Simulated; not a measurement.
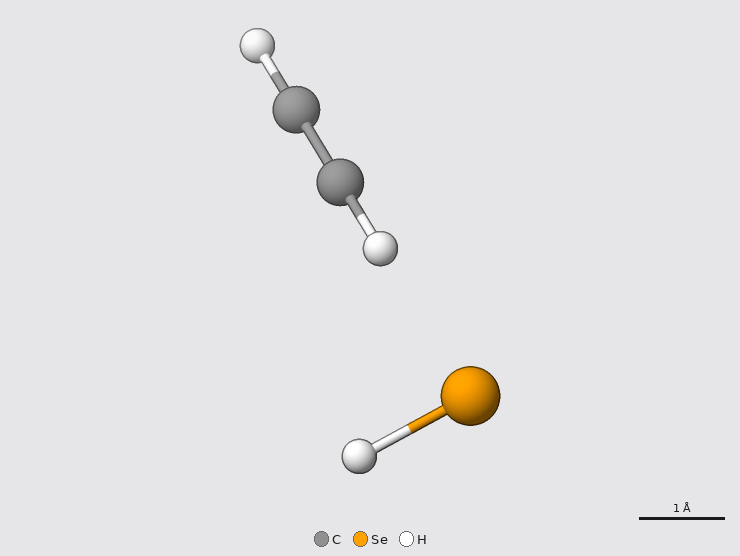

Starting geometry of the run.

Input file:

```yaml
crystal:
  periodic: [false, false, false]
  atoms:
    - {symbol: C, position_ang: [-0.851951, 0.261449, -0.846560]}
    - {symbol: C, position_ang: [0.017408, -0.118618, -0.071009]}
    - {symbol: Se, position_ang: [2.583815, -1.224225, 2.233540]}
    - {symbol: H, position_ang: [-1.620371, 0.595672, -1.527411]}
    - {symbol: H, position_ang: [1.701386, -2.382814, 2.551343]}
    - {symbol: H, position_ang: [0.809614, -0.465299, 0.633019]}
basis:
  gaussian: {orbitals: def2-TZVPD}
total_charge: -1
hamiltonian: {xc: pbe0, dispersion: d4}
relax: {f_tol: 0.005, max_steps: 200}
```

Command:

```sh
dft run in.yaml --threads 2 --pin off --events-out ev --progress --plain --max-ram 4352MiB
```

Result (its end):

```
mean field -67461.98906896 eV, -2479.1823709057 hartree, gradient 1.4e-5 eV, S^2 0.000000; 1 other end points of the search recorded, 0 dependent functions left out
the calculation of the forces begins
reference -67461.98910842 eV, -2479.1823723559 hartree; 25, 25 occupied and 133, 133 virtual orbitals, 954 factors
Total energy: -67462.05844838 eV, -2479.1849205525 hartree
Atom 0 at    -0.853962     0.273372    -0.856417 Å, force    -0.000751     0.000373    -0.001090 eV/Å
Atom 1 at    -0.006250    -0.103786    -0.091044 Å, force    -0.000507    -0.001337     0.000752 eV/Å
Atom 2 at     2.568175    -1.242816     2.228508 Å, force    -0.002629    -0.003996     0.001381 eV/Å
Atom 3 at    -1.603792     0.606701    -1.533403 Å, force    -0.000198     0.000597    -0.000305 eV/Å
Atom 4 at     1.771677    -2.418717     2.619334 Å, force     0.002737     0.003936    -0.001267 eV/Å
Atom 5 at     0.764052    -0.448590     0.605944 Å, force     0.001348     0.000427     0.000530 eV/Å
Dipole moment:    -0.566410     0.224274    -0.491293 e Å
```

Time and hardware: the PBE0-D4/def2-TZVPD run behind this (6 atoms in its input) took 24 s (wall time) on 2 threads of AMD EPYC 9B14. The host was shared, and the program was a development build.
